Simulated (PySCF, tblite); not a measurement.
# C4H8O: tautomers, NMR shifts, electronic excitations, part 2 of 3

tblite 0.8.0 and PySCF 2.14.0. Atoms count from 0. The steps go on from the part before.

## 11. Harmonic vibrations with GFN2-xTB

Job settings and geometry (Å):

```
{"job": {"kind": "ir", "xc": "GFN2-xTB", "basis": "xTB"}, "charge": 0, "multiplicity": 1}
C     -1.774610     0.445020     0.349961
C     -0.723761    -0.655907     0.205073
C      0.661600    -0.107326     0.335543
C      1.567219    -0.142383    -0.629110
O      2.831838     0.348824    -0.556830
H     -1.681726     0.935187     1.316648
H     -1.647366     1.193891    -0.428352
H     -2.775402     0.027487     0.269826
H     -0.833602    -1.143002    -0.765094
H     -0.888687    -1.407410     0.982999
H      0.900196     0.357710     1.284929
H      1.378696    -0.589647    -1.594040
H      2.976828     0.738529     0.314400
```

The log of the run:

```text
mode    cm-1     km/mol
  1      76.8      2.23
  2     190.7      5.32
  3     201.4      1.30
  4     307.9      4.87
  5     414.5      0.86
  6     509.2    163.03
  7     518.3      3.86
  8     737.6      0.60
  9     819.0      6.77
 10     944.7      0.02
 11     993.5     26.33
 12    1047.6     22.02
 13    1082.3      4.02
 14    1087.3    171.56
 15    1163.3     81.17
 16    1202.1     27.21
 17    1246.4      0.06
 18    1276.3      1.90
 19    1296.6     55.28
 20    1346.7     44.30
 21    1409.2      0.56
 22    1481.3      0.23
 23    1501.2      2.84
 24    1505.7      2.72
 25    1743.4    140.91
 26    2946.0     45.16
 27    2990.3     26.07
 28    3031.9     23.90
 29    3035.5     50.02
 30    3039.7     31.79
 31    3042.4     78.64
 32    3089.7     38.07
 33    3512.5      5.26
ZPE 291.835  H(298)-E 310.923  G(298)-E 215.036 kJ/mol  S 321.61 J/(mol K)
```

Which atoms move in the most intense modes:

```csv
cm⁻¹,km/mol,atoms
509,163.0,"H12 75 %, O4 12 %"
1087,171.6,"H12 27 %, H11 19 %, O4 18 %"
1163,81.2,"C2 23 %, C1 18 %, H8 17 %, O4 13 %"
1297,55.3,"H9 28 %, H11 22 %, H12 19 %"
1743,140.9,"C3 48 %, C2 46 %"
2946,45.2,H9 91 %
3036,50.0,"H7 58 %, H6 31 %"
3042,78.6,H10 80 %
```

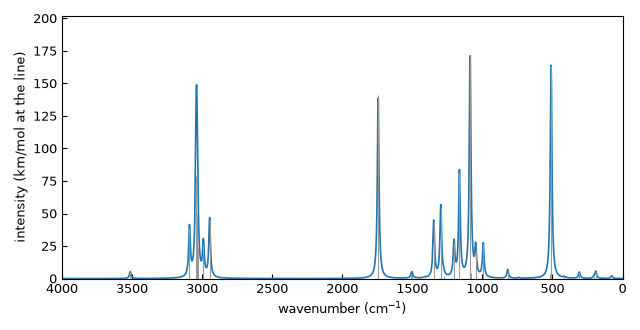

The infrared spectrum from these modes, unscaled. Lines are broadened to a width of 14 cm⁻¹ (Lorentzian).

## 12. Optimising the geometry at PBE0-D3(BJ)/def2-SVP

This step treats C4H8O, `CC/C=C/O`.

The job, as its differences from that of step 11:

```diff
@@ -1,2 +1,2 @@
-{"job": {"kind": "ir", "xc": "GFN2-xTB", "basis": "xTB"}, "charge": 0, "multiplicity": 1}
+{"job": {"xc": "PBE0", "basis": "def2-SVP", "d3": "d3bj", "grid": 1, "kind": "geom"}, "charge": 0, "multiplicity": 1}
 C     -1.774610     0.445020     0.349961
```

The log of the run:

```text
step   0  E = -232.00362247  max force = 0.021857
step   1  E = -232.00510420  max force = 0.004052
step   2  E = -232.00514585  max force = 0.000390
step   3  E = -232.00514577  max force = 0.000197
optimisation converged
```

Run time: 21 s. Hardware: 1 thread of Arm Neoverse N1, shared host; peak memory 0.47 GiB.

The steps of the relaxation:

```csv
step,energy from step 0 (eV),largest force component (eV/Å)
0,0.0000,1.1239
1,-0.0403,0.2084
2,-0.0415,0.0201
3,-0.0415,0.0101
```

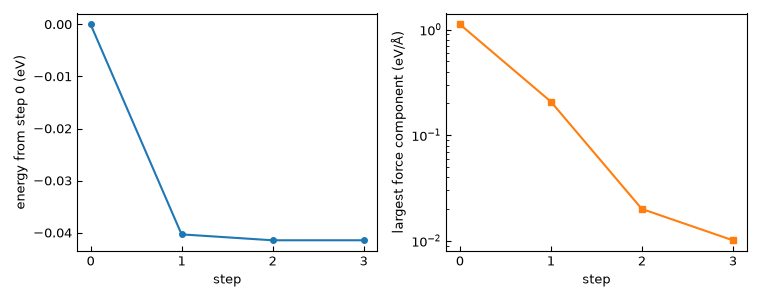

Energy and largest force along the relaxation.

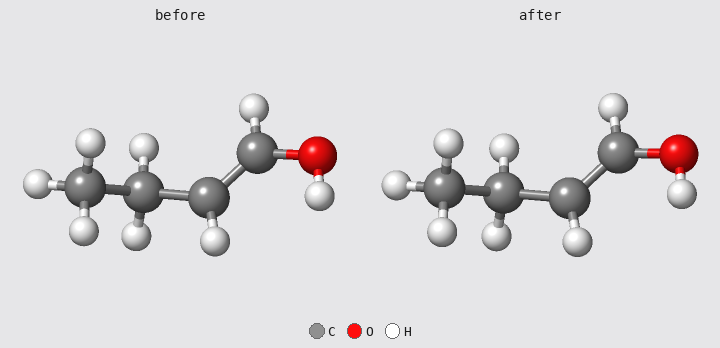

Before and after, at one scale.

Close pairs (by a distance rule), those that changed most:

```csv
bond,before (Å),after (Å),change (Å)
C2–H10,1.084,1.099,+0.016
C3–H11,1.080,1.096,+0.015
C0–H5,1.088,1.102,+0.014
C2–C3,1.324,1.338,+0.014
C0–H7,1.087,1.101,+0.014
C0–H6,1.088,1.101,+0.013
C1–H8,1.091,1.103,+0.012
C1–H9,1.094,1.105,+0.011
```

The end geometry stands in the next job.

```csv
at the end point,value
point group (found at 0.08 Å tolerance),C1
"rotational constants (GHz, main isotopes)","18.792, 2.134, 2.088"
dipole moment (D),1.07
```

## 13. Harmonic vibrations (C4H8O, CC/C=C/O): PBE0-D3(BJ)/def2-SVP

Job settings and geometry (Å):

```
{"job": {"xc": "PBE0", "basis": "def2-SVP", "d3": "d3bj", "grid": 2, "kind": "hessian"}, "charge": 0, "multiplicity": 1}
C     -1.793323     0.444862     0.365379
C     -0.720731    -0.630718     0.219112
C      0.673614    -0.099505     0.342607
C      1.582528    -0.146402    -0.637619
O      2.846447     0.319791    -0.600274
H     -1.716245     0.954196     1.339442
H     -1.689583     1.212953    -0.416481
H     -2.805277     0.016873     0.293289
H     -0.831128    -1.136757    -0.754831
H     -0.889356    -1.410966     0.983591
H      0.947759     0.372839     1.296814
H      1.357886    -0.600473    -1.608961
H      3.010244     0.710600     0.266363
```

The log of the run:

```text
coarse grid: 10392 points
cycle   1  E = -231.8978976419  dE =  4.413e-01  |g| = 5.679e-01  |ddm| = 3.504e+00
cycle   2  E = -231.8688396943  dE =  2.906e-02  |g| = 7.043e-01  |ddm| = 1.088e+00
cycle   3  E = -231.9651165031  dE = -9.628e-02  |g| = 7.712e-02  |ddm| = 6.173e-01
cycle   4  E = -231.9661999438  dE = -1.083e-03  |g| = 3.146e-02  |ddm| = 9.266e-02
cycle   5  E = -231.9664120404  dE = -2.121e-04  |g| = 1.230e-02  |ddm| = 4.046e-02
cycle   6  E = -231.9664490580  dE = -3.702e-05  |g| = 2.960e-03  |ddm| = 1.452e-02
cycle   7  E = -231.9664512172  dE = -2.159e-06  |g| = 3.319e-04  |ddm| = 3.009e-03
final grid: 99016 points
cycle   8  E = -232.0051733274  dE = -1.875e-05  |g| = 8.145e-03  |ddm| = 2.305e-02
cycle   9  E = -232.0051583249  dE =  1.500e-05  |g| = 1.164e-02  |ddm| = 1.787e-02
cycle  10  E = -232.0051886208  dE = -3.030e-05  |g| = 1.702e-03  |ddm| = 1.133e-02
cycle  11  E = -232.0051893066  dE = -6.858e-07  |g| = 1.722e-04  |ddm| = 1.653e-03
cycle  12  E = -232.0051893118  dE = -5.213e-09  |g| = 9.414e-05  |ddm| = 2.398e-04
cycle  13  E = -232.0051893139  dE = -2.083e-09  |g| = 1.487e-05  |ddm| = 9.287e-05
cycle  14  E = -232.0051893140  dE = -4.763e-11  |g| = 5.088e-06  |ddm| = 2.202e-05
converged SCF energy = -232.0051893140

mode    cm-1
  1      98.3
  2     197.4
  3     218.3
  4     325.6
  5     414.6
  6     490.7
  7     539.0
  8     778.8
  9     833.3
 10     922.1
 11     973.8
 12    1037.8
 13    1090.2
 14    1132.3
 15    1174.6
 16    1252.1
 17    1290.7
 18    1327.4
 19    1344.4
 20    1391.0
 21    1404.9
 22    1453.5
 23    1466.2
 24    1478.1
 25    1781.0
 26    3040.3
 27    3051.0
 28    3095.8
 29    3138.9
 30    3144.5
 31    3152.0
 32    3202.1
 33    3860.2
ZPE 299.669  H(298)-E 318.429  G(298)-E 223.184 kJ/mol  S 319.45 J/(mol K)
```

Run time: 4.4 min. Hardware: 1 thread of Arm Neoverse N1, shared host; peak memory 1.6 GiB.

Zero-point energy 299.67 kJ/mol (xTB gave 291.83).

## 14. Single point (C₄H₈O, CC/C=C/O): wB97X-D3(BJ)/def2-TZVP

Geometry: PBE0-D3(BJ)/def2-SVP.

The job, as its differences from that of step 13:

```diff
@@ -1,2 +1,2 @@
-{"job": {"xc": "PBE0", "basis": "def2-SVP", "d3": "d3bj", "grid": 2, "kind": "hessian"}, "charge": 0, "multiplicity": 1}
+{"job": {"kind": "sp", "xc": "wB97X", "basis": "def2-TZVP", "d3": "d3bj", "grid": 2}, "charge": 0, "multiplicity": 1}
 C     -1.793323     0.444862     0.365379
```

The log of the run:

```text
coarse grid: 10392 points
cycle   1  E = -232.5857207003  dE =  6.527e-01  |g| = 5.316e-01  |ddm| = 2.472e+00
cycle   2  E = -232.6006230815  dE = -1.490e-02  |g| = 5.077e-01  |ddm| = 7.283e-01
cycle   3  E = -232.6410748819  dE = -4.045e-02  |g| = 5.598e-02  |ddm| = 3.276e-01
cycle   4  E = -232.6416369529  dE = -5.621e-04  |g| = 2.368e-02  |ddm| = 5.777e-02
cycle   5  E = -232.6417640587  dE = -1.271e-04  |g| = 8.034e-03  |ddm| = 2.468e-02
cycle   6  E = -232.6417795344  dE = -1.548e-05  |g| = 1.414e-03  |ddm| = 8.376e-03
cycle   7  E = -232.6417801475  dE = -6.131e-07  |g| = 4.040e-04  |ddm| = 2.510e-03
final grid: 99016 points
cycle   8  E = -232.6304591408  dE = -4.424e-05  |g| = 3.579e-03  |ddm| = 3.163e-02
cycle   9  E = -232.6304598632  dE = -7.224e-07  |g| = 3.200e-03  |ddm| = 4.764e-03
cycle  10  E = -232.6304616449  dE = -1.782e-06  |g| = 4.826e-04  |ddm| = 1.963e-03
cycle  11  E = -232.6304616850  dE = -4.016e-08  |g| = 2.004e-04  |ddm| = 5.083e-04
cycle  12  E = -232.6304616947  dE = -9.642e-09  |g| = 3.066e-05  |ddm| = 2.330e-04
converged SCF energy = -232.6304616947
```

It took 14 s on 1 thread of Arm Neoverse N1, shared host; peak memory 0.67 GiB.

## 15. Single point (C₄H₈O, CC/C=C/O): wB97X-D3(BJ)/def2-TZVP in chloroform

Geometry: PBE0-D3(BJ)/def2-SVP.

The job, as its differences from that of step 14:

```diff
@@ -1,2 +1,2 @@
-{"job": {"kind": "sp", "xc": "wB97X", "basis": "def2-TZVP", "d3": "d3bj", "grid": 2}, "charge": 0, "multiplicity": 1}
+{"job": {"kind": "sp", "xc": "wB97X", "basis": "def2-TZVP", "d3": "d3bj", "grid": 2, "solvent": "chloroform"}, "charge": 0, "multiplicity": 1}
 C     -1.793323     0.444862     0.365379
```

The log of the run:

```text
final grid: 99016 points
cycle   1  E = -232.6359274424  dE = -3.344e-04  |g| = 1.229e-02  |ddm| = 1.190e-01
cycle   2  E = -232.6359521416  dE = -2.470e-05  |g| = 1.028e-02  |ddm| = 2.503e-02
cycle   3  E = -232.6359705790  dE = -1.844e-05  |g| = 2.132e-03  |ddm| = 6.884e-03
cycle   4  E = -232.6359721180  dE = -1.539e-06  |g| = 6.966e-04  |ddm| = 4.893e-03
cycle   5  E = -232.6359723361  dE = -2.181e-07  |g| = 1.592e-04  |ddm| = 2.082e-03
cycle   6  E = -232.6359723455  dE = -9.404e-09  |g| = 3.773e-05  |ddm| = 3.865e-04
converged SCF energy = -232.6359723455
```

It took 13 s on 1 thread of Arm Neoverse N1, shared host; peak memory 0.8 GiB.

## 16. Single point (C₄H₈O, CC/C=C/O): wB97X-D3(BJ)/def2-TZVP in methanol

Geometry: PBE0-D3(BJ)/def2-SVP.

The job, as its differences from that of step 15:

```diff
@@ -1,2 +1,2 @@
-{"job": {"kind": "sp", "xc": "wB97X", "basis": "def2-TZVP", "d3": "d3bj", "grid": 2, "solvent": "chloroform"}, "charge": 0, "multiplicity": 1}
+{"job": {"kind": "sp", "xc": "wB97X", "basis": "def2-TZVP", "d3": "d3bj", "grid": 2, "solvent": "methanol"}, "charge": 0, "multiplicity": 1}
 C     -1.793323     0.444862     0.365379
```

The log of the run:

```text
final grid: 99016 points
cycle   1  E = -232.6380682623  dE = -6.402e-04  |g| = 1.631e-02  |ddm| = 1.621e-01
cycle   2  E = -232.6381220804  dE = -5.382e-05  |g| = 1.303e-02  |ddm| = 3.706e-02
cycle   3  E = -232.6381523333  dE = -3.025e-05  |g| = 3.116e-03  |ddm| = 9.391e-03
cycle   4  E = -232.6381558762  dE = -3.543e-06  |g| = 1.005e-03  |ddm| = 7.735e-03
cycle   5  E = -232.6381563306  dE = -4.544e-07  |g| = 2.222e-04  |ddm| = 2.940e-03
cycle   6  E = -232.6381563513  dE = -2.070e-08  |g| = 6.103e-05  |ddm| = 5.526e-04
cycle   7  E = -232.6381563540  dE = -2.699e-09  |g| = 1.830e-05  |ddm| = 2.907e-04
converged SCF energy = -232.6381563540
```

Wall time 14 s (1 thread of Arm Neoverse N1, shared host); peak memory 0.8 GiB.

## 17. Single point (C4H8O, CC/C=C/O): wB97X-D3(BJ)/def2-TZVP in dichloromethane

Geometry: PBE0-D3(BJ)/def2-SVP.

The job, as its differences from that of step 16:

```diff
@@ -1,2 +1,2 @@
-{"job": {"kind": "sp", "xc": "wB97X", "basis": "def2-TZVP", "d3": "d3bj", "grid": 2, "solvent": "methanol"}, "charge": 0, "multiplicity": 1}
+{"job": {"kind": "sp", "xc": "wB97X", "basis": "def2-TZVP", "d3": "d3bj", "grid": 2, "solvent": "dichloromethane"}, "charge": 0, "multiplicity": 1}
 C     -1.793323     0.444862     0.365379
```

The log of the run:

```text
final grid: 99016 points
cycle   1  E = -232.6370425521  dE = -4.820e-04  |g| = 1.442e-02  |ddm| = 1.417e-01
cycle   2  E = -232.6370806353  dE = -3.808e-05  |g| = 1.177e-02  |ddm| = 3.108e-02
cycle   3  E = -232.6371050461  dE = -2.441e-05  |g| = 2.629e-03  |ddm| = 8.166e-03
cycle   4  E = -232.6371074765  dE = -2.430e-06  |g| = 8.542e-04  |ddm| = 6.277e-03
cycle   5  E = -232.6371078038  dE = -3.272e-07  |g| = 1.911e-04  |ddm| = 2.520e-03
cycle   6  E = -232.6371078181  dE = -1.432e-08  |g| = 4.877e-05  |ddm| = 4.685e-04
cycle   7  E = -232.6371078197  dE = -1.593e-09  |g| = 1.474e-05  |ddm| = 2.365e-04
converged SCF energy = -232.6371078197
```

Wall time 14 s (1 thread of Arm Neoverse N1, shared host); peak memory 0.8 GiB.

## 18. Tautomers: wB97X-D3(BJ)/def2-TZVP

This step combines the energies above: geometries from PBE0-D3(BJ)/def2-SVP, zero-point and thermal terms from PBE0-D3(BJ)/def2-SVP.

Job settings and geometry (Å):

```
{"job": {"kind": "ta", "tautomers": ["CCC=CO"], "geom": {"xc": "PBE0", "basis": "def2-SVP", "d3": "d3bj", "grid": 1}, "hess": 1, "level": {"xc": "wB97X", "basis": "def2-TZVP", "d3": "d3bj", "solvents": ["chloroform", "methanol", "dichloromethane"]}}, "charge": 0, "multiplicity": 1}
C     -1.315284     0.466982     0.922048
C     -0.644914    -0.617171     0.091024
C      0.877675    -0.612290     0.209686
C      1.506065     0.618114    -0.384758
O      2.358728     1.283550     0.137136
H     -2.409961     0.432216     0.817649
H     -1.076579     0.353049     1.991145
H     -0.985592     1.474317     0.620726
H     -0.924196    -0.501781    -0.971222
H     -1.021993    -1.607601     0.390990
H      1.215484    -0.700684     1.254040
H      1.293799    -1.472287    -0.347043
H      1.116133     0.885163    -1.406017
```

Output (the driver's rows laid out field by field):

```text
tautomers, wB97X-D3(BJ)/def2-TZVP // PBE0-D3(BJ)/def2-SVP

row 1
  formula                 C4H8O
  charge                  0
  multiplicity            1
  smiles                  CCCC=O
  kept                    yes
  pieces                  1
  point_group             C1
  electronic              0.0
  enthalpy                0.0
  free_energy             0.0
  solution                chloroform 0.0, methanol 0.0, dichloromethane 0.0
  share_gas               1.0
  share_solution          chloroform 1.0, methanol 1.0, dichloromethane 1.0

row 2
  formula                 C4H8O
  charge                  0
  multiplicity            1
  smiles                  CC/C=C/O
  kept                    yes
  pieces                  1
  point_group             C1
  electronic              43.59
  enthalpy                45.66
  free_energy             46.47
  solution                chloroform 46.97, methanol 46.82, dichloromethane 46.91
  share_gas               7.225e-09
  share_solution          chloroform 5.905e-09, methanol 6.273e-09, dichloromethane 6.05e-09
```

Run time: 12 min. Hardware: 1 thread of Arm Neoverse N1, shared host; peak memory 0.8 GiB.

Energies above the first form (kJ/mol, gas phase, 298 K for the thermal columns):

```csv
no.,tautomer,electronic,enthalpy,free energy
form 0,CCCC=O,0.0,0.0,0.0
form 1,CC/C=C/O,43.6,45.7,46.5
```

Free energies in a continuum (kJ/mol, same sign): chloroform: form 0 0.0, form 1 47.0; dichloromethane: form 0 0.0, form 1 46.9; methanol: form 0 0.0, form 1 46.8.

Shares at 298 K in the gas phase: 0: 100 %, 1: 0 %.

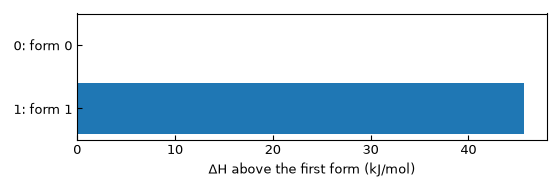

Energies above the first form, as enthalpies.

## 19. NMR shifts: GIAO PBE0/pcSseg-1

The job, as its differences from that of step 18:

```diff
@@ -1,2 +1,2 @@
-{"job": {"kind": "ta", "tautomers": ["CCC=CO"], "geom": {"xc": "PBE0", "basis": "def2-SVP", "d3": "d3bj", "grid": 1}, "hess": 1, "level": {"xc": "wB97X", "basis": "def2-TZVP", "d3": "d3bj", "solvents": ["chloroform", "methanol", "dichloromethane"]}}, "charge": 0, "multiplicity": 1}
+{"job": {"kind": "nmr", "xc": "PBE0", "basis": "pcSseg-1", "pop": false}, "charge": 0, "multiplicity": 1}
 C     -1.315284     0.466982     0.922048
```

Level: GIAO PBE0/pcSseg-1 NMR shielding, non-relativistic, gas phase.

The log of the run:

```text
coarse grid: 10392 points
cycle   1  E = -231.9921857391  dE =  4.616e-01  |g| = 7.647e-01  |ddm| = 2.964e+00
cycle   2  E = -231.6337307574  dE =  3.585e-01  |g| = 1.560e+00  |ddm| = 2.012e+00
cycle   3  E = -232.1083266665  dE = -4.746e-01  |g| = 1.443e-01  |ddm| = 1.543e+00
cycle   4  E = -232.1127932069  dE = -4.467e-03  |g| = 5.956e-02  |ddm| = 1.521e-01
cycle   5  E = -232.1136120027  dE = -8.188e-04  |g| = 9.016e-03  |ddm| = 4.930e-02
cycle   6  E = -232.1136281522  dE = -1.615e-05  |g| = 3.098e-03  |ddm| = 7.637e-03
cycle   7  E = -232.1136300976  dE = -1.945e-06  |g| = 8.381e-04  |ddm| = 3.387e-03
final grid: 99016 points
cycle   8  E = -232.1543593523  dE = -1.139e-05  |g| = 1.191e-02  |ddm| = 2.086e-02
cycle   9  E = -232.1542877437  dE =  7.161e-05  |g| = 2.275e-02  |ddm| = 2.233e-02
cycle  10  E = -232.1543872611  dE = -9.952e-05  |g| = 2.108e-03  |ddm| = 1.560e-02
cycle  11  E = -232.1543882311  dE = -9.700e-07  |g| = 1.577e-04  |ddm| = 1.573e-03
cycle  12  E = -232.1543882364  dE = -5.289e-09  |g| = 5.779e-05  |ddm| = 2.186e-04
cycle  13  E = -232.1543882371  dE = -7.381e-10  |g| = 1.524e-05  |ddm| = 5.727e-05
converged SCF energy = -232.1543882371

GIAO shielding tensors (ppm)
atom      isotropic    diamagn.    paramagn.     s11        s22        s33       span
  0 C      169.004     247.390     -78.386    157.691    165.105    184.217     26.526
  1 C      165.267     247.641     -82.374    160.261    163.974    171.565     11.304
  2 C      136.179     251.112    -114.933    115.505    133.278    159.755     44.250
  3 C      -22.528     249.362    -271.890   -118.625    -32.495     83.537    202.162
  4 O     -387.244     396.594    -783.839  -1022.698   -472.732    333.697   1356.394
  5 H       30.138      28.569       1.568     25.690     27.549     37.173     11.483
  6 H       30.470      29.545       0.926     26.602     28.264     36.545      9.943
  7 H       30.511      30.150       0.361     26.434     29.028     36.071      9.637
  8 H       29.419      31.176      -1.757     24.987     28.148     35.122     10.135
  9 H       29.760      30.263      -0.503     25.211     28.184     35.885     10.674
 10 H       29.325      31.078      -1.752     26.610     28.545     32.822      6.212
 11 H       29.069      29.761      -0.692     25.494     27.396     34.316      8.822
 12 H       21.592      28.824      -7.231     19.097     20.569     25.110      6.013
```

Wall time 12 s (1 thread of Arm Neoverse N1, shared host); peak memory 0.63 GiB.

The references, computed at this level on geometries of the same kind, shield at (ppm): 1H TMS 31.27, 13C TMS 184.4, 17O H2O 334.6. Their shielding less the atom's gives the shift. The references are single molecules in the gas phase, so shifts against H2O, NH3, PH3, H3PO4 or CFCl3 are not on the usual liquid scales and can be off by tens of ppm. Atoms listed in one row are averaged.

```csv
atoms,environment,σ (ppm),δ (ppm),δ scaled to CDCl3
C3,aldehyde carbonyl carbon,-22.5,206.9,200.4
C2,sp3 CH2 α to a carbonyl,136.2,48.2,46.3
C1,sp3 CH2,165.3,19.1,18.1
C0,methyl carbon,169.0,15.4,14.5
H12,hydrogen on an aldehyde carbonyl carbon,21.59,9.67,9.38
"H10, H11",hydrogen on an sp3 CH2 α to a carbonyl,29.20,2.07,2.18
"H8, H9",hydrogen on an sp3 CH2,29.59,1.68,1.81
"H5, H6, H7",hydrogen on a methyl carbon,30.37,0.89,1.06
O4,aldehyde oxygen,-387.2,721.8,–
```

The scaled column applies a straight-line fit of computed shieldings to shifts measured in CDCl3 (root-mean-square error 0.21 ppm for H, 2.0 ppm for C).

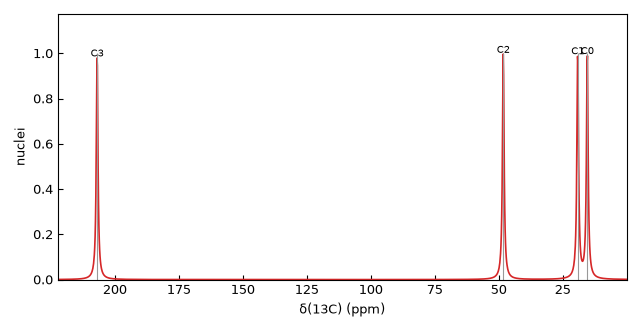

13C lines at the computed shifts, without couplings. Lines are broadened to a width of 0.77 ppm (Lorentzian).

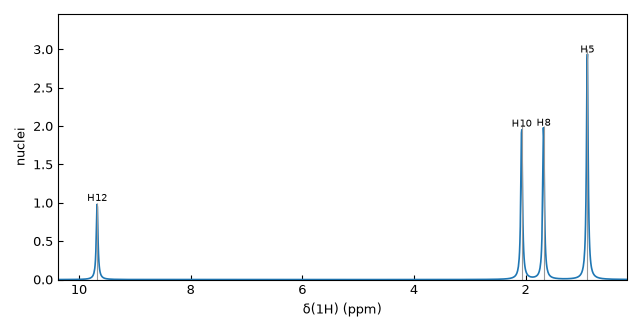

1H lines at the computed shifts, without couplings. Lines are broadened to a width of 0.04 ppm (Lorentzian).

(Continued in part 3 of 3.)
